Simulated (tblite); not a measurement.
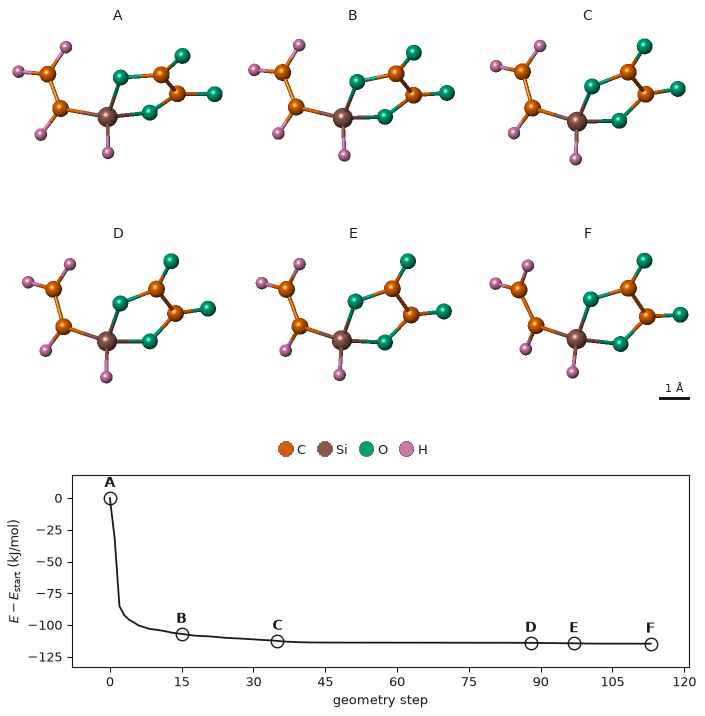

Frames of a relaxation of C$_{4}$H$_{4}$O$_{4}$Si, marked on the history of the run. Style: ball-and-stick. Shown at a tilt.

These are results of GFN2-xTB geometry optimisation, gas phase (tblite), not measurements. 

Q: What happens along the run?

A: Over 113 geometry steps the energy falls by 114.7 kJ/mol. An H atom moves most after the best rigid fit: 0.84 Å. Largest moves by element: H 0.84 Å, O 0.72 Å, C 0.25 Å, Si 0.21 Å. Some distances before and after: C–C 1.421 → 1.543 Å, O–Si 1.762 → 1.664 Å, C–O 1.281 → 1.190 Å, O–Si 1.738 → 1.666 Å. Bond angles that change, for instance: Si–O–C 104.1° → 113.5°, Si–O–C 104.8° → 113.5°, C–Si–H 114.5° → 121.8°. Among other motions, torsion angles change about C–Si by about 35°, O–Si by about 25°, O–Si by about 25°. From step 0 to 15: an O atom moves most (0.24 Å), energy −107.0 kJ/mol. From step 15 to 35: an O atom moves most (0.34 Å), energy −5.52 kJ/mol. From step 35 to 88: an H atom moves most (0.24 Å), energy −1.51 kJ/mol. From step 88 to 97: H atoms move most (0.25 Å), energy −0.35 kJ/mol. From step 97 to 113: an H atom moves most (0.30 Å), energy −0.30 kJ/mol.

Run time: the GFN2-xTB geometry optimisation behind this (13 atoms in its input) took 0.75 s of wall time on one thread of Arm Neoverse V1, with a peak memory of 0.18 GiB. The host was shared with other jobs.
